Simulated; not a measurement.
# Electron bands of honeycomb CdO monolayer in an electric field

Honeycomb CdO monolayer; a = 3.658 Å in the plane. Calculated with the PBE functional (a plane-wave cutoff of 420 eV and 18 × 18 × 1 k-points). The field stands at right angles to the layer. Each panel has its zero at its own valence-band top.

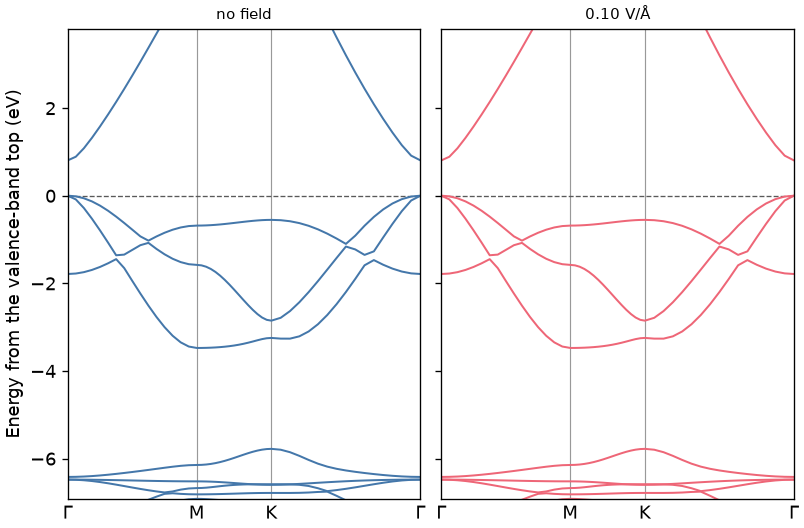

| field | gap on the path (eV) | smallest vertical gap (eV) | valence top | conduction bottom |
| --- | --- | --- | --- | --- |
| no field | 0.81 | 0.81 | Γ | Γ |
| 0.10 V/Å | 0.80 | 0.80 | Γ | Γ |

The gap on this path changes by less than 0.01 eV. Gaps from PBE tend to fall short of measured ones, often by a third or more. Spin–orbit coupling isn't included.

Measured cost of the runs behind these results (PBE-D3(BJ), CdO, 2 atoms, k-mesh 18×18×1, cutoff 420 eV), all on 2 threads of Intel Xeon at 2.50GHz (Skylake/Cascade Lake), shared host:

| run | wall time |
| --- | --- |
| SCF, bands and DOS | 24 s |
| SCF and bands | 25 s |
